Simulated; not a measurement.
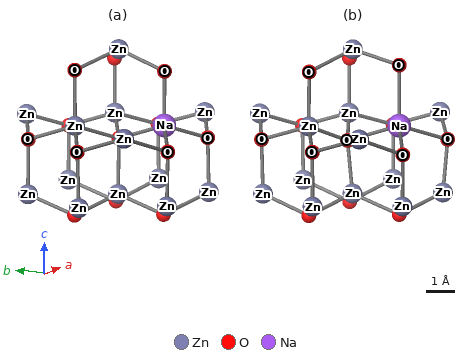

The structure of a defect cell of composition Zn₉₅O₉₆Na (cell charge +1) before (left) and after (right) a relaxation, at one scale.

The picture is a ball-and-stick view of the atoms within 4.2 Å of the atom that moves most (axes of the cell of the calculation (origin shifted)), seen from a free direction.

Computed with an electronic-structure code, DFT, PBEsol, PAW, plane waves. Settings: plane-wave cutoff 420 eV; k-point mesh 1 × 1 × 1; mesh shifted by (0.25, 0.25, 0.25); collinear spin; atoms relaxed in a fixed cell; force threshold 0.03 eV/Å; at most 80 steps.

> Summarise the run.

Over 4 geometry steps the energy falls by 2.500 eV per cell of the calculation. Largest force component: 2.7 eV/Å at the start, 0.016 eV/Å at the end. The largest move is that of an O atom, 0.26 Å roughly along [0 2 −1]. Largest moves by element: O 0.26 Å, Zn 0.07 Å, Na 0.01 Å. The lattice vectors keep their values. Among the contacts that change: Na–O 1.939 → 2.189 Å, Na–O 1.966 → 2.201 Å, Na–O 1.983 → 2.190 Å, O–Zn 2.026 → 1.923 Å. Among the angles between lasting bonds that change: Zn–O–Na 112.3° → 104.7°, O–Zn–O 107.0° → 114.4°, Zn–O–Na 109.4° → 102.6°. The program noted that the starting moments weren't kept.

Limits of the set-up: the cell is charged, on a uniform background, and energies carry no finite-size correction.

The PBEsol relaxation behind this (192 atoms in its input) needed 35 s of wall time on one NVIDIA H100 GPU, with 11 threads of AMD EPYC 7R13. The command was `dft run in.yaml --threads 11 --pin off --max-ram 112100MiB --runs-dir r --events-out ev --progress --plain --backend cuda --devices 0, --max-vram 75GiB`. The host was shared, so the time is rough. The program was a development build.
